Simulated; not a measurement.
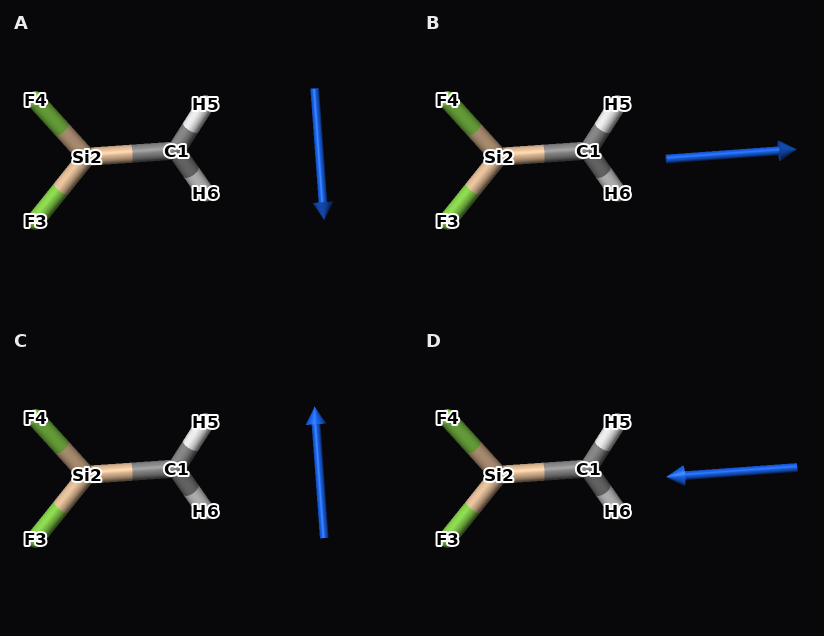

The same molecule four times, each with an arrow. Computed geometry: PBE-D4/def2-SVP optimisation. No frequency run is at hand to confirm it as a minimum. Level of theory: RKS PBE-D4/def2-SVP.

### Which arrow points along the dipole moment, from the negative to the positive end?

B. The dipole moment is 0.41 D; it points from the side of F3, F4 to the side of H5, H6 (the outermost atoms at the two ends).

Cost: the run behind this (6 atoms in its input) needed 22 s of wall time on 2 threads of Arm Neoverse V2. The host was shared, and the program was a development build.
